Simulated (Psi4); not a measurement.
# C2H6AlCl (dimethylaluminum chloride): B3LYP/6-31+G(d,p) (spherical functions, sweep point 5)

What is the vertical singlet–triplet gap of C2H6AlCl (dimethylaluminum chloride) at B3LYP/6-31+G** (spherical functions, sweep point 5)? 

The results are computed with Psi4 1.11.

## (1) The structure to begin with

C2H6AlCl: 10 atoms, total charge 0, spin state singlet. SMILES: `[CH3][Al]([CH3])[Cl]`. The shape is that of a PBE0-D4/def2-TZVP optimisation.

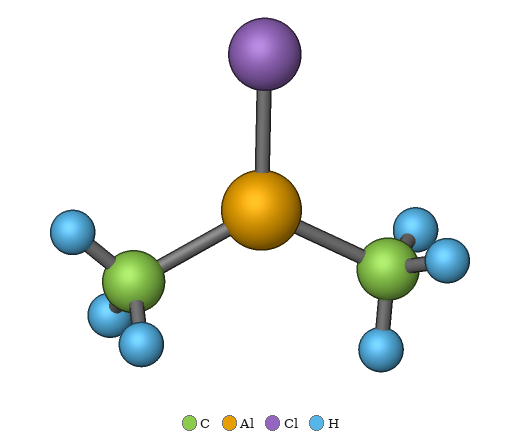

The structure, seen from a chosen angle (carbon green, aluminium amber, chlorine purple, hydrogen blue).

## (2) The energy at B3LYP/6-31+G(d,p) (spherical functions, sweep point 5)

File job.dat:

```
memory 1600 MB

molecule system {
  0 1
  C     -0.517700     1.358200    -0.989200
  Al    -0.252300    -0.446600    -0.322400
  C      0.742200    -0.932200     1.273500
  Cl    -1.112300    -2.038200    -1.415400
  H     -1.121400     1.383800    -1.898300
  H     -1.010200     1.981400    -0.235400
  H      0.443800     1.835600    -1.206000
  H      0.102400    -1.471200     1.979300
  H      1.158700    -0.063300     1.788800
  H      1.566900    -1.607500     1.025200
  symmetry c1
}

set basis 6-31+G**
set puream true
set scf_type pk
set dft_radial_points 99
set dft_spherical_points 590

e, wfn = energy('b3lyp', return_wfn=True)
```

Launch:

```console
$ psi4 job.dat job.out -n 1
```

job.out:

```text
[...]
  Running in c1 symmetry.
[...]
  Nuclear repulsion =  189.762243294910661
[...]
  Multiplicity = 1
[...]
  Nalpha       = 24
  Nbeta        = 24
[...]
    Number of basis functions: 110
[...]
   @RKS iter   1:  -781.95989497724975   -2.10769e-01   9.62811e-03 ADIIS/DIIS
[...]
   @RKS iter   8:  -782.55491990071584   -2.49717e-08   5.61346e-07 DIIS
[...]
    Orbital Energies [Eh]
    ---------------------
    Doubly Occupied:
       1A   -101.503056     2A    -56.055672     3A    -10.164823
       4A    -10.164404     5A     -9.435674     6A     -7.194612
       7A     -7.191604     8A     -7.190526     9A     -4.149873
      10A     -2.707148    11A     -2.701809    12A     -2.697792
      13A     -0.800914    14A     -0.693032    15A     -0.684609
      16A     -0.416025    17A     -0.407165    18A     -0.406953
      19A     -0.401462    20A     -0.400311    21A     -0.330429
      22A     -0.325777    23A     -0.324318    24A     -0.282793
[...]
  @RKS Final Energy:  -782.55491990071584
   => Energetics <=
    Nuclear Repulsion Energy =            189.7622432949106610
    One-Electron Energy =               -1456.8035375949698391
    Two-Electron Energy =                 532.9541259816769525
    DFT Exchange-Correlation Energy =     -48.4677515823336051
    Empirical Dispersion Energy =           0.0000000000000000
    VV10 Nonlocal Energy =                  0.0000000000000000
    Total Energy =                       -782.5549199007158450
[...]
 Multipole Moments:
 ------------------------------------------------------------------------------------
     Multipole            Electronic (a.u.)      Nuclear  (a.u.)        Total (a.u.)
 ------------------------------------------------------------------------------------
 L = 1.  Multiply by 2.5417464519 to convert [e a0] to [Debye]
 Dipole X            :         -3.6659072            4.0419775            0.3760704
 Dipole Y            :         -6.6494642            7.3400190            0.6905548
 Dipole Z            :         -4.6707829            5.1492524            0.4784695
 Magnitude           :                                                    0.9204499
[...]
```

Run time: 29 s. Hardware: 1 thread of Intel Xeon Platinum 8259CL at 2.50GHz (Skylake/Cascade Lake), shared host; peak memory 0.56 GiB.

## (3) The triplet, same level

File c2h6alcl.in:

```
memory 1.6 GB

molecule system {
  0 3
  C     -0.517700     1.358200    -0.989200
  Al    -0.252300    -0.446600    -0.322400
  C      0.742200    -0.932200     1.273500
  Cl    -1.112300    -2.038200    -1.415400
  H     -1.121400     1.383800    -1.898300
  H     -1.010200     1.981400    -0.235400
  H      0.443800     1.835600    -1.206000
  H      0.102400    -1.471200     1.979300
  H      1.158700    -0.063300     1.788800
  H      1.566900    -1.607500     1.025200
  symmetry c1
}

set {
  reference uks
  puream true
  scf_type pk
  dft_radial_points 99
  dft_spherical_points 590
  maxiter 100
}

e = energy("b3lyp/6-31+G**")
```

Launch:

```console
$ psi4 -i c2h6alcl.in -o c2h6alcl.out -n 1
```

c2h6alcl.out:

```text
[...]
  Running in c1 symmetry.
[...]
  Nuclear repulsion =  189.762243294910661
[...]
  Multiplicity = 3
[...]
  Nalpha       = 25
  Nbeta        = 23
[...]
    Number of basis functions: 110
[...]
   @UKS iter   1:  -781.61736032775593    1.31766e-01   9.98782e-03 DIIS/ADIIS
[...]
   @UKS iter  11:  -782.35736089665033   -2.86071e-07   9.00347e-07 DIIS
[...]
   @S^2 Observed:                2.004302194E+00
[...]
    Orbital Energies [Eh]
    ---------------------
    Alpha Occupied:
       1A   -101.514662     2A    -56.036844     3A    -10.219065
       4A    -10.218695     5A     -9.446239     6A     -7.205221
       7A     -7.204134     8A     -7.200527     9A     -4.135308
      10A     -2.688940    11A     -2.688675    12A     -2.687771
      13A     -0.809470    14A     -0.734097    15A     -0.726081
      16A     -0.443984    17A     -0.437505    18A     -0.436437
      19A     -0.434523    20A     -0.431569    21A     -0.357034
      22A     -0.356011    23A     -0.327551    24A     -0.324430
      25A     -0.091120
    Alpha Virtual:
[...]
  @UKS Final Energy:  -782.35736089665033
   => Energetics <=
    Nuclear Repulsion Energy =            189.7622432949106610
    One-Electron Energy =               -1456.0490123345994107
    Two-Electron Energy =                 532.3301457930501783
    DFT Exchange-Correlation Energy =     -48.4007376500117132
    Empirical Dispersion Energy =           0.0000000000000000
    VV10 Nonlocal Energy =                  0.0000000000000000
    Total Energy =                       -782.3573608966503343
  UHF NO Occupations:
  HONO-2 :   23  A 1.9989714
  HONO-1 :   24  A 1.0000000
[...]
 Multipole Moments:
 ------------------------------------------------------------------------------------
     Multipole            Electronic (a.u.)      Nuclear  (a.u.)        Total (a.u.)
 ------------------------------------------------------------------------------------
 L = 1.  Multiply by 2.5417464519 to convert [e a0] to [Debye]
 Dipole X            :         -3.5220321            4.0419775            0.5199454
 Dipole Y            :         -6.4022225            7.3400190            0.9377966
 Dipole Z            :         -4.4947871            5.1492524            0.6544653
 Magnitude           :                                                    1.2562366
[...]
```

Run time: 53 s. Hardware: 1 thread of Intel Xeon Platinum 8259CL at 2.50GHz (Skylake/Cascade Lake), shared host; peak memory 0.56 GiB.

## (4) Outcome

At B3LYP/6-31+G** (spherical functions, sweep point 5):

| quantity | value |
| --- | --- |
| singlet: total energy | -782.55492 Eh |
| singlet: dipole moment | 2.34 D |
| singlet: HOMO energy | -7.70 eV |
| singlet: LUMO energy | -0.95 eV |
| singlet: HOMO–LUMO gap | 6.74 eV |
| triplet: total energy | -782.35736 Eh |
| triplet: dipole moment | 3.19 D |
| triplet: HOMO energy (highest over α and β) | -2.48 eV |
| triplet: ⟨S²⟩ | 2.004 |
| vertical energy of the triplet above the singlet | 5.376 eV |

What this shows: At this shape the triplet lies 5.38 eV (124 kcal/mol) above the singlet.
